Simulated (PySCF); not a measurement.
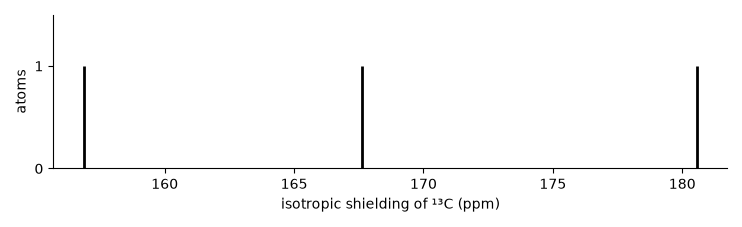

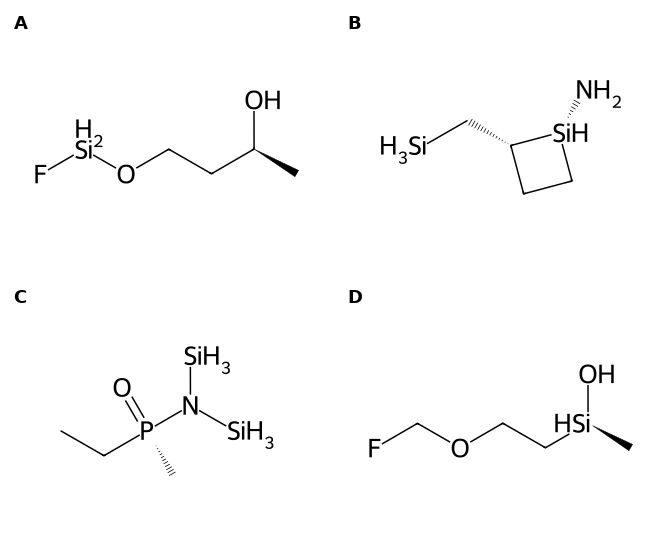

The sticks are computed shieldings of one of the molecules, for one fixed geometry (GFN2-xTB) with near-equal lines merged to their mean. Low shielding means a high chemical shift. Method: GIAO PBE0/pcSseg-1 NMR shielding, non-relativistic, gas phase (PySCF 2.14.0).

**Match the spectrum to a structure.**

C, `CC[P@@](C)(=O)N([SiH3])[SiH3]`. Its 3 C atoms give lines at 156.9, 167.6, 180.6 ppm.

The geometry is semi-empirical. Around P, Si such bond lengths and angles can be off by a tenth of an ångström or more and by several degrees, and values that hang on the shape move with them.

Cost: 4 timed runs behind this (PBE0/pcSseg-1 NMR shielding; inputs of 19 to 22 atoms) needed 31 to 76 s of wall time each, on one thread of various Arm Neoverse and Intel Xeon processors. The hosts were shared, so the times are rough.
